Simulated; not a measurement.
# Cl on Pt(100): change of the work function, part 2 of 4

Wanted: Δφ(θ) for Cl/Pt(100), starting from the hollow site.

Plane-wave DFT, PBE, built-in PAW.

So far, work function, upper face (eV): step 2 (the clean slab) 5.66.

**3. The covered slab, k-mesh 4×4×1, coverage 0.111 ML**

System of this step: Cl/Pt(100). The cell holds 37 atoms: 36 Pt and 1 Cl. Its edges and angles: a = 8.316 Å, b = 8.316 Å, c = 25.411 Å, α = 90.0°, β = 90.0°, γ = 90.0°. Vacuum lies along c.

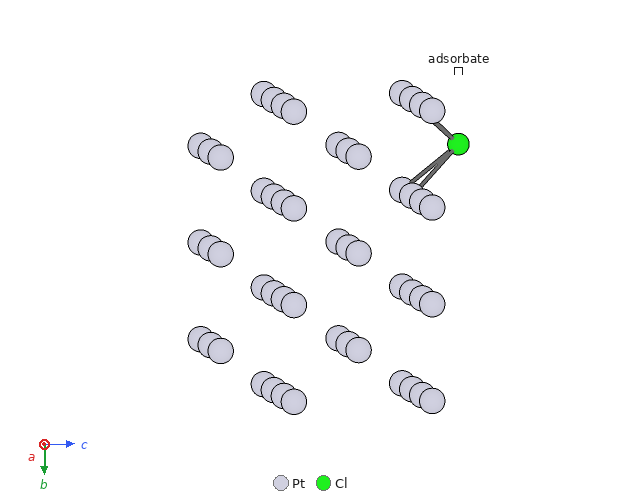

The cell of this step (platinum light grey, chlorine green). Bonds to atoms that aren't drawn are left out. Some periodic images of atoms are drawn too.

The clean slab as it ended is repeated in the plane and the adsorbate is set on one face; the cell's size fixes the coverage, and the k-mesh shrinks with it to keep the sampling density about even. Adsorbate and upper layers relax, since the dipole depends on the height.

Input file input.yaml:

```yaml
crystal:
  lattice:
    - [8.3155757469, 0.0, 0.0]
    - [0.0, 8.3155757469, 0.0]
    - [0.0, 0.0, 25.4108260328]
  atoms:
    - { symbol: Pt, position: [0.1666666667, 0.1666666667, 0.3541797495] }
    - { symbol: Pt, position: [0.0, 0.0, 0.4313122283] }
    - { symbol: Pt, position: [0.1666666667, 0.1666666667, 0.5102178985] }
    - { symbol: Pt, position: [0.0, 0.0, 0.5878791136] }
    - { symbol: Pt, position: [0.1666666667, 0.5, 0.3541797495] }
    - { symbol: Pt, position: [0.0, 0.3333333333, 0.4313122283] }
    - { symbol: Pt, position: [0.1666666667, 0.5, 0.5102178985] }
    - { symbol: Pt, position: [0.0, 0.3333333333, 0.5878791136] }
    - { symbol: Pt, position: [0.1666666667, 0.8333333333, 0.3541797495] }
    - { symbol: Pt, position: [0.0, 0.6666666667, 0.4313122283] }
    - { symbol: Pt, position: [0.1666666667, 0.8333333333, 0.5102178985] }
    - { symbol: Pt, position: [0.0, 0.6666666667, 0.5878791136] }
    - { symbol: Pt, position: [0.5, 0.1666666667, 0.3541797495] }
    - { symbol: Pt, position: [0.3333333333, 0.0, 0.4313122283] }
    - { symbol: Pt, position: [0.5, 0.1666666667, 0.5102178985] }
    - { symbol: Pt, position: [0.3333333333, 0.0, 0.5878791136] }
    - { symbol: Pt, position: [0.5, 0.5, 0.3541797495] }
    - { symbol: Pt, position: [0.3333333333, 0.3333333333, 0.4313122283] }
    - { symbol: Pt, position: [0.5, 0.5, 0.5102178985] }
    - { symbol: Pt, position: [0.3333333333, 0.3333333333, 0.5878791136] }
    - { symbol: Pt, position: [0.5, 0.8333333333, 0.3541797495] }
    - { symbol: Pt, position: [0.3333333333, 0.6666666667, 0.4313122283] }
    - { symbol: Pt, position: [0.5, 0.8333333333, 0.5102178985] }
    - { symbol: Pt, position: [0.3333333333, 0.6666666667, 0.5878791136] }
    - { symbol: Pt, position: [0.8333333333, 0.1666666667, 0.3541797495] }
    - { symbol: Pt, position: [0.6666666667, 0.0, 0.4313122283] }
    - { symbol: Pt, position: [0.8333333333, 0.1666666667, 0.5102178985] }
    - { symbol: Pt, position: [0.6666666667, 0.0, 0.5878791136] }
    - { symbol: Pt, position: [0.8333333333, 0.5, 0.3541797495] }
    - { symbol: Pt, position: [0.6666666667, 0.3333333333, 0.4313122283] }
    - { symbol: Pt, position: [0.8333333333, 0.5, 0.5102178985] }
    - { symbol: Pt, position: [0.6666666667, 0.3333333333, 0.5878791136] }
    - { symbol: Pt, position: [0.8333333333, 0.8333333333, 0.3541797495] }
    - { symbol: Pt, position: [0.6666666667, 0.6666666667, 0.4313122283] }
    - { symbol: Pt, position: [0.8333333333, 0.8333333333, 0.5102178985] }
    - { symbol: Pt, position: [0.6666666667, 0.6666666667, 0.5878791136] }
    - { symbol: Cl, position: [0.1666666667, 0.1666666667, 0.6458202505] }
kpoints:
  mp_grid: { grid: [4, 4, 1] }
hamiltonian:
  xc: pbe
scf:
  occupations: { method: fermi_dirac, width: 0.1 }
  convergence: { dr2_threshold: 1.0e-08 }
efield:
  axis: 3
  dipole_correction: true
  ramp_position: 0.97
  ramp_width: 0.06
relax:
  f_tol: 0.02
  max_steps: 60
  constraints:
    - { sites: [0, 1, 4, 5, 8, 9, 12, 13, 16, 17, 20, 21, 24, 25, 28, 29, 32, 33] }
output:
  write_potential: true
  write_density: true
  volumetric_format: npy
```

Launch:

```bash
> dft run input.yaml --threads 4 --pin off --max-ram 16384MiB --backend cpu --events-out ev --progress --plain --runs-dir out
```

Numbers of over 12 decimals in the logs are rounded to 6 here.

The log of the run:

```text
[...]
Crystal: 37 atoms, lattice volume = 1757.128 Å³
Basis set: ecut = 420 eV, 34293 PW (Γ), exchange–correlation on 120×120×360 points (8 copies of the dense FFT grid, shifted against one another)
Bands: 393, of which v1, the nominal top of the filled ones, is band 328 counted from 1 (327 counted from 0)
Symmetry: 8 space group operations
[...]
k-points: 6 of 16
[...]
SCF iter   1: F=—  HF=-451894.713012 eV  |F-HF|=—  |Δ(HF+E_count)|=         —  Δρ=8.59e-3  dr2=1.64e1  ethr=1.77e-3  p=0.012 e·Å  D=1.20e-3 V/Å  ΔV_dip=-0.03 eV  dr2_dipole=4.91e0  V_vac-E_F(+/−)=5.10/5.13 eV  ⟨swp⟩=8.3  Hψ=9869  notcnv=0  defer=135
[...]
SCF iter  13: F=-451894.401757 eV  HF=-451894.401757 eV  |F-HF|=1.88e-8  |Δ(HF+E_count)|=   9.71e-8  Δρ=2.28e-7  dr2=1.85e-9  ethr=1.53e-12  p=0.126 e·Å  D=1.30e-2 V/Å  ΔV_dip=-0.33 eV  dr2_dipole=5.88e-13  V_vac-E_F(+/−)=5.34/5.67 eV  ⟨swp⟩=8.8  Hψ=14416  notcnv=0
SCF 1 converged in 13 iterations: F = -451894.401757 eV  dr2 = 1.85e-9
[...]
relax step   1: F+E_penalty+E_count = -451894.40175680 eV  Δ(F+E_penalty+E_count) = +0.000e0 eV  max|allowed force component| = 1.279e0 eV/Å  Δτ_max = 0.0000 Å  (13 SCF iters, accepted)
[...]
SCF iter  12: F=-451894.614466 eV  HF=-451894.614466 eV  |F-HF|=2.63e-8  |Δ(HF+E_count)|=   7.73e-8  Δρ=3.96e-7  dr2=6.46e-9  ethr=1.00e-12  p=0.092 e·Å  D=9.51e-3 V/Å  ΔV_dip=-0.24 eV  dr2_dipole=2.66e-10  V_vac-E_F(+/−)=5.43/5.67 eV  ⟨swp⟩=9.0  Hψ=15164  notcnv=0
SCF 2 converged in 12 iterations: F = -451894.614466 eV  dr2 = 6.46e-9
[...]
relax step   2: F+E_penalty+E_count = -451894.61446580 eV  Δ(F+E_penalty+E_count) = -2.127e-1 eV  max|allowed force component| = 5.494e-1 eV/Å  Δτ_max = 0.1364 Å  (12 SCF iters, accepted)
SCF iter   1: F=—  HF=-451894.725935 eV  |F-HF|=—  |Δ(HF+E_count)|=         —  Δρ=2.52e-3  dr2=9.10e-2  ethr=2.15e-4  p=0.092 e·Å  D=9.51e-3 V/Å  ΔV_dip=-0.24 eV  dr2_dipole=7.21e-3  V_vac-E_F(+/−)=5.42/5.66 eV  ⟨swp⟩=5.5  Hψ=5791  notcnv=0  defer=175
[...]
SCF iter  11: F=-451894.711339 eV  HF=-451894.711339 eV  |F-HF|=3.29e-8  |Δ(HF+E_count)|=   5.44e-8  Δρ=4.64e-7  dr2=8.35e-9  ethr=1.53e-12  p=0.089 e·Å  D=9.21e-3 V/Å  ΔV_dip=-0.23 eV  dr2_dipole=2.82e-11  V_vac-E_F(+/−)=5.43/5.67 eV  ⟨swp⟩=8.8  Hψ=14575  notcnv=0
SCF 3 converged in 11 iterations: F = -451894.711339 eV  dr2 = 8.35e-9
[...]
relax step   3: F+E_penalty+E_count = -451894.71133855 eV  Δ(F+E_penalty+E_count) = -9.687e-2 eV  max|allowed force component| = 2.934e-1 eV/Å  Δτ_max = 0.0538 Å  (11 SCF iters, accepted)
[...]
relax step   4: F+E_penalty+E_count = -451894.72482872 eV  Δ(F+E_penalty+E_count) = -1.349e-2 eV  max|allowed force component| = 6.158e-2 eV/Å  Δτ_max = 0.0592 Å  (10 SCF iters, accepted)
[...]
relax step   5: F+E_penalty+E_count = -451894.72534066 eV  Δ(F+E_penalty+E_count) = -5.119e-4 eV  max|allowed force component| = 2.784e-2 eV/Å  Δτ_max = 0.0137 Å  (10 SCF iters, accepted)
SCF iter   1: F=—  HF=-451894.726021 eV  |F-HF|=—  |Δ(HF+E_count)|=         —  Δρ=1.64e-4  dr2=7.47e-4  ethr=1.01e-6  p=0.071 e·Å  D=7.33e-3 V/Å  ΔV_dip=-0.19 eV  dr2_dipole=1.10e-4  V_vac-E_F(+/−)=5.48/5.67 eV  ⟨swp⟩=4.2  Hψ=7280  notcnv=0  defer=182
[...]
SCF iter   8: F=-451894.725620 eV  HF=-451894.725620 eV  |F-HF|=2.07e-8  |Δ(HF+E_count)|=   7.04e-8  Δρ=3.13e-7  dr2=3.37e-9  ethr=1.53e-12  p=0.072 e·Å  D=7.41e-3 V/Å  ΔV_dip=-0.19 eV  dr2_dipole=1.41e-10  V_vac-E_F(+/−)=5.48/5.67 eV  ⟨swp⟩=9.0  Hψ=15447  notcnv=0
SCF 6 converged in 8 iterations: F = -451894.725620 eV  dr2 = 3.37e-9
relax step   6: F+E_penalty+E_count = -451894.72561982 eV  Δ(F+E_penalty+E_count) = -2.792e-4 eV  max|allowed force component| = 1.419e-3 eV/Å  Δτ_max = 0.0027 Å  (8 SCF iters, accepted)
NSCF: frozen V_eff on 6 k-points
the search or the solves at the SCF's close seem to have found levels that the self-consistency loop had missed (the run counts 1). By its estimate they hold under 1e-12 electrons; where the run keeps them, the occupations were computed again with them
[...]
SCF converged after 8 iterations
Free energy (F): -451894.725620 eV
[...]
Internal energy: -451892.670836 eV  (E = F + TS)
E sigma→0 (E₀):  -451893.698228 eV
Entropy (-TS):   -2.054784 eV (-55.535 meV/atom)
Fermi energy:    3.470619 eV
Dipole field:    D = 0.007405 V/Å  (p = 0.071911 e·Å, saw-weighted, corrected)
Work function:   Φ+ = 5.4783 eV   Φ− = 5.6665 eV
[...]
--- Forces (eV/Å), atoms counted from 1 ---
  atom   1  Pt     0.00000000     0.00000000    -0.11138565
  atom   2  Pt     0.01135938     0.01135938     0.04071901
  atom   3  Pt     0.00000000     0.00000000     0.00015279
  atom   4  Pt     0.00015482     0.00015482    -0.00036192
  atom   5  Pt     0.00000000    -0.01920802    -0.08425960
  atom   6  Pt     0.01135938    -0.01135938     0.04071901
  atom   7  Pt     0.00000000     0.00030413    -0.00009945
  atom   8  Pt     0.00015482    -0.00015482    -0.00036192
  atom   9  Pt     0.00000000     0.01920802    -0.08425960
  atom  10  Pt    -0.11208106     0.00000000     0.05482462
  atom  11  Pt     0.00000000    -0.00030413    -0.00009945
  atom  12  Pt     0.00068326     0.00000000    -0.00141923
  atom  13  Pt    -0.01920802     0.00000000    -0.08425960
  atom  14  Pt    -0.01135938     0.01135938     0.04071901
  atom  15  Pt     0.00030413     0.00000000    -0.00009945
  atom  16  Pt    -0.00015482     0.00015482    -0.00036192
  atom  17  Pt    -0.01599366    -0.01599366    -0.09264989
  atom  18  Pt    -0.01135938    -0.01135938     0.04071901
  atom  19  Pt    -0.00032635    -0.00032635    -0.00027397
  atom  20  Pt    -0.00015482    -0.00015482    -0.00036192
  atom  21  Pt    -0.01599366     0.01599366    -0.09264989
  atom  22  Pt     0.11208106     0.00000000     0.05482462
  atom  23  Pt    -0.00032635     0.00032635    -0.00027397
  atom  24  Pt    -0.00068326     0.00000000    -0.00141923
  atom  25  Pt     0.01920802     0.00000000    -0.08425960
  atom  26  Pt     0.00000000    -0.11208106     0.05482462
  atom  27  Pt    -0.00030413     0.00000000    -0.00009945
  atom  28  Pt     0.00000000     0.00068326    -0.00141923
  atom  29  Pt     0.01599366    -0.01599366    -0.09264989
  atom  30  Pt     0.00000000     0.11208106     0.05482462
  atom  31  Pt     0.00032635    -0.00032635    -0.00027397
  atom  32  Pt     0.00000000    -0.00068326    -0.00141923
  atom  33  Pt     0.01599366     0.01599366    -0.09264989
  atom  34  Pt    -0.00000000     0.00000000     0.44680061
  atom  35  Pt     0.00032635     0.00032635    -0.00027397
  atom  36  Pt    -0.00000000     0.00000000    -0.00028518
  atom  37  Cl     0.00000000     0.00000000    -0.00125845
  max |Σ_I F_I| component: 5.76e-5 eV/Å
--- Band table (eV; the first three rows and the last of 6) ---
  k-point 0: bands = [... 324 lower, 3.3253, 3.3253, 3.3402, 3.3516, 3.3847, 3.3927, 3.3927, 3.4317, ... 61 higher]
  k-point 1: bands = [... 324 lower, 3.3581, 3.3855, 3.4041, 3.4257, 3.4593, 3.4805, 3.4806, 3.4995, ... 61 higher]
  k-point 2: bands = [... 324 lower, 3.3912, 3.4323, 3.4398, 3.4429, 3.4553, 3.4601, 3.4765, 3.5144, ... 61 higher]
  k-point 5: bands = [... 324 lower, 3.5025, 3.5025, 3.5046, 3.6162, 3.6364, 3.6461, 3.6898, 3.6898, ... 61 higher]
--- Relaxed structure (6 steps of the walk, 6 accepted, 0 SCFs on fresh bases) ---
  F+E_penalty+E_count = -451894.72561982 eV   max|allowed force component| = 1.419e-3 eV/Å
  atoms:
    - { symbol: Pt, position: [0.166667, 0.166667, 0.3541797495] }
    - { symbol: Pt, position: [1.6666659794015235e-11, 1.6666659794015235e-11, 0.4313122283] }
    - { symbol: Pt, position: [0.166667, 0.166667, 0.510510] }
    - { symbol: Pt, position: [-0.00710935, -0.00710935, 0.588844] }
    - { symbol: Pt, position: [0.166667, 0.500000, 0.3541797495] }
    - { symbol: Pt, position: [1.6666659794015235e-11, 0.333333, 0.4313122283] }
    - { symbol: Pt, position: [0.166667, 0.500103, 0.509773] }
    - { symbol: Pt, position: [-0.00710935, 0.340443, 0.588844] }
    - { symbol: Pt, position: [0.166667, 0.833333, 0.3541797495] }
    - { symbol: Pt, position: [1.6666659794015235e-11, 0.666667, 0.4313122283] }
    - { symbol: Pt, position: [0.166667, 0.833230, 0.509773] }
    - { symbol: Pt, position: [0.000961354, 0.666667, 0.588271] }
    - { symbol: Pt, position: [0.500000, 0.166667, 0.3541797495] }
    - { symbol: Pt, position: [0.333333, 1.6666659794015235e-11, 0.4313122283] }
    - { symbol: Pt, position: [0.500103, 0.166667, 0.509773] }
    - { symbol: Pt, position: [0.340443, -0.00710935, 0.588844] }
    - { symbol: Pt, position: [0.500000, 0.500000, 0.3541797495] }
    - { symbol: Pt, position: [0.333333, 0.333333, 0.4313122283] }
    - { symbol: Pt, position: [0.499119, 0.499119, 0.510849] }
    - { symbol: Pt, position: [0.340443, 0.340443, 0.588844] }
    - { symbol: Pt, position: [0.500000, 0.833333, 0.3541797495] }
    - { symbol: Pt, position: [0.333333, 0.666667, 0.4313122283] }
    - { symbol: Pt, position: [0.499119, 0.834214, 0.510849] }
    - { symbol: Pt, position: [0.332372, 0.666667, 0.588271] }
    - { symbol: Pt, position: [0.833333, 0.166667, 0.3541797495] }
    - { symbol: Pt, position: [0.666667, 1.6666659794015235e-11, 0.4313122283] }
    - { symbol: Pt, position: [0.833230, 0.166667, 0.509773] }
    - { symbol: Pt, position: [0.666667, 0.000961354, 0.588271] }
    - { symbol: Pt, position: [0.833333, 0.500000, 0.3541797495] }
    - { symbol: Pt, position: [0.666667, 0.333333, 0.4313122283] }
    - { symbol: Pt, position: [0.834214, 0.499119, 0.510849] }
    - { symbol: Pt, position: [0.666667, 0.332372, 0.588271] }
    - { symbol: Pt, position: [0.833333, 0.833333, 0.3541797495] }
    - { symbol: Pt, position: [0.666667, 0.666667, 0.4313122283] }
    - { symbol: Pt, position: [0.834214, 0.834214, 0.510849] }
    - { symbol: Pt, position: [0.666667, 0.666667, 0.588359] }
    - { symbol: Cl, position: [0.166667, 0.166667, 0.653019] }
```

It took 19 min on 4 threads of Arm Neoverse V1, shared host; peak memory 12 GiB.

This run has no spin polarisation although its electron count is odd.

Step by step:

| step | energy less that of the first step (eV) | largest force component (eV/Å) |
| --- | --- | --- |
| 1 | 0.0000 | 1.2786 |
| 2 | -0.2127 | 0.5494 |
| 3 | -0.3096 | 0.2934 |
| 4 | -0.3231 | 0.0616 |
| 5 | -0.3236 | 0.0278 |
| 6 | -0.3239 | 0.0014 |

Forces are held to the 8 operations that the run works with; a distortion that breaks them can't arise in this run.

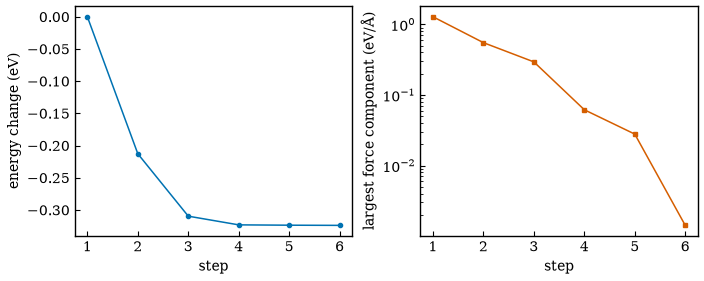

Energy and largest force along the relaxation.

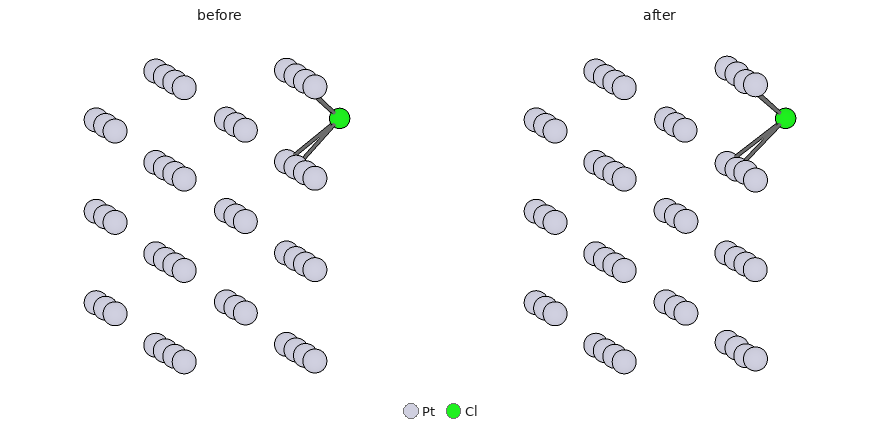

Before and after, at one scale. Bonds to atoms that aren't drawn are left out.

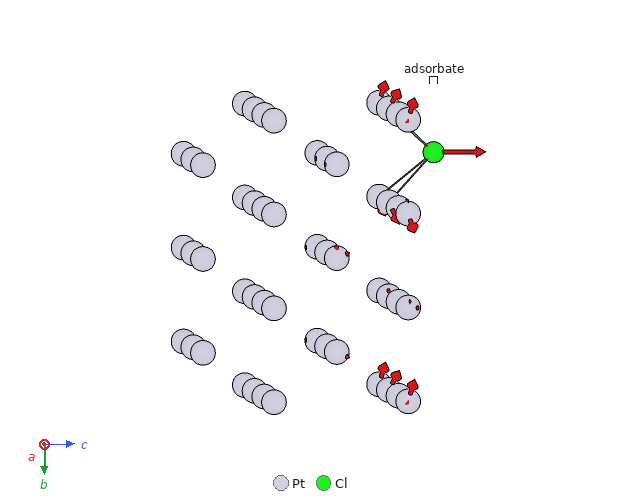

Displacements in the relaxation, exaggerated; the longest in the cell stands for 0.18 Å. Bonds to atoms that aren't drawn are left out. Some periodic images of atoms are drawn too.

The atoms that moved most (Å):

| atom | dx | dy | dz | length |
| --- | --- | --- | --- | --- |
| Cl37 | 0.000 | 0.000 | 0.183 | 0.183 |
| Pt20 | 0.059 | 0.059 | 0.025 | 0.087 |
| Pt16 | 0.059 | -0.059 | 0.025 | 0.087 |
| Pt8 | -0.059 | 0.059 | 0.025 | 0.087 |
| Pt4 | -0.059 | -0.059 | 0.025 | 0.087 |
| Pt31 | 0.007 | -0.007 | 0.016 | 0.019 |
| Pt19 | -0.007 | -0.007 | 0.016 | 0.019 |
| Pt23 | -0.007 | 0.007 | 0.016 | 0.019 |

The relaxed structure:

```xyz
37
Lattice="8.3156 0.0000 0.0000 0.0000 8.3156 0.0000 0.0000 0.0000 25.4108" Properties=species:S:1:pos:R:3
Pt    1.3859    1.3859    9.0000
Pt    0.0000    0.0000   10.9600
Pt    1.3859    1.3859   12.9725
Pt   -0.0591   -0.0591   14.9630
Pt    1.3859    4.1578    9.0000
Pt    0.0000    2.7719   10.9600
Pt    1.3859    4.1586   12.9538
Pt   -0.0591    2.8310   14.9630
Pt    1.3859    6.9296    9.0000
Pt    0.0000    5.5437   10.9600
Pt    1.3859    6.9288   12.9538
Pt    0.0080    5.5437   14.9484
Pt    4.1578    1.3859    9.0000
Pt    2.7719    0.0000   10.9600
Pt    4.1586    1.3859   12.9538
Pt    2.8310   -0.0591   14.9630
Pt    4.1578    4.1578    9.0000
Pt    2.7719    2.7719   10.9600
Pt    4.1505    4.1505   12.9811
Pt    2.8310    2.8310   14.9630
Pt    4.1578    6.9296    9.0000
Pt    2.7719    5.5437   10.9600
Pt    4.1505    6.9370   12.9811
Pt    2.7639    5.5437   14.9484
Pt    6.9296    1.3859    9.0000
Pt    5.5437    0.0000   10.9600
Pt    6.9288    1.3859   12.9538
Pt    5.5437    0.0080   14.9484
Pt    6.9296    4.1578    9.0000
Pt    5.5437    2.7719   10.9600
Pt    6.9370    4.1505   12.9811
Pt    5.5437    2.7639   14.9484
Pt    6.9296    6.9296    9.0000
Pt    5.5437    5.5437   10.9600
Pt    6.9370    6.9370   12.9811
Pt    5.5437    5.5437   14.9507
Cl    1.3859    1.3859   16.5938
```

Numbers from this step:

* energy at zero smearing: -451893.6982 eV
* work function, upper face: 5.478 eV
* work function, lower face: 5.666 eV
* dipole along the normal: 0.07191 e·Å
* step between the vacuum levels: -0.1882 eV

Running mean over 1.96 Å of the planar mean; the ramp of the sawtooth is left out. Table of electron's electrostatic potential energy less the Fermi level by z:

| z (Å) | electron's electrostatic potential energy less the Fermi level (eV) |
| --- | --- |
| 3 | 5.67 |
| 4 | 5.67 |
| 5 | 5.66 |
| 6 | 5.62 |
| 7 | 4.96 |
| 8 | -3.02 |
| 9 | -11.3 |
| 10 | -12.0 |
| 11 | -12.1 |
| 12 | -11.7 |
| 13 | -12.1 |
| 14 | -11.7 |
| 15 | -11.3 |
| 16 | -3.44 |
| 17 | 3.91 |
| 18 | 5.22 |
| 19 | 5.47 |
| 20 | 5.48 |
| 21 | 5.48 |
| 22 | 5.48 |

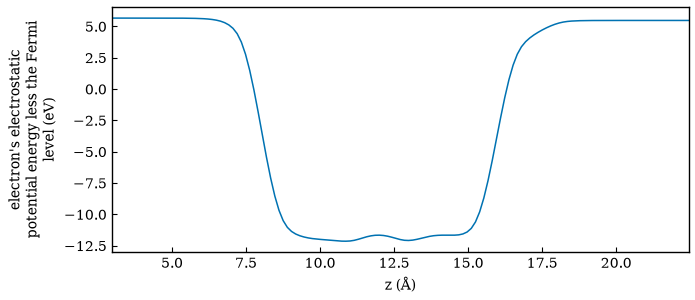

Electron's electrostatic potential energy less the Fermi level against z.

The relaxation took 6 steps and lowered the energy by 0.32 eV; the largest force on the free atoms ends at 0.0014 eV/Å.

The covered face has 5.48 eV, -0.18 eV against the clean one; the bare back face has moved by +0.01 eV, a measure of how thin the slab is.

(Continued in part 3 of 4.)

[Logs are printed without paths, hosts, clocks, repeated set-up lines and the standing remarks that a program may print on its own settings, such as how far it seeks lower states.]

[Hosts, paths, dates, database ids (printed as entryN), source tags and the programs' standing remarks are cut or masked in the printed files.]

[Maps of the electrostatic potential energy from the program leave out the sawtooth potential of an applied field or a dipole correction, so their vacuum need not be flat; planar profiles and work functions include it.]
